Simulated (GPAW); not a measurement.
# Band structure of AlAs

A single layer of AlAs with a hexagonal cell, 0.4 Å from its lowest to its highest nuclei, with a = 4.063 Å in the plane. These bands were computed with PBE in GPAW (a plane-wave cutoff of 450 eV). Dots are the computed points. Zero is the top of the valence band.

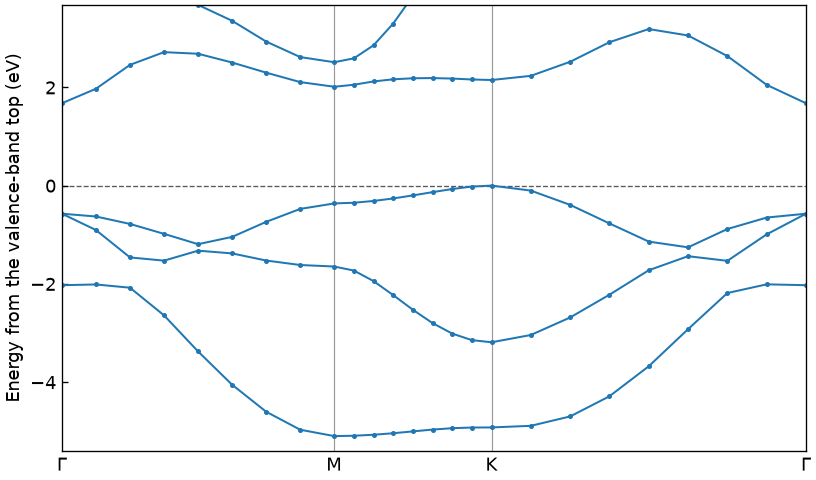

**Where on the path is the highest filled state?** At K.

**Where does the lowest empty state lie?** At Γ.

**Is the gap on this path direct, and how large is it?** Indirect, 1.68 eV; the smallest vertical gap is 2.15 eV.

Gaps from PBE tend to fall short of measured ones, often by a third or more. The run leaves out spin–orbit coupling, which splits some of these bands by up to a few tenths of an eV.

Measured cost of this study's runs, whether or not they are used above (GPAW, PBE, AlAs, 2 atoms, cutoff 450 eV), all on 4 MPI ranks of Arm Neoverse V1, shared host:

| run | k-mesh | wall time |
| --- | --- | --- |
| SCF | 9×9×1 | 4.8 s |
| bands | – | 5.9 s |

Each time is that of one step. Some steps read the files of earlier runs, which need not all be listed here.
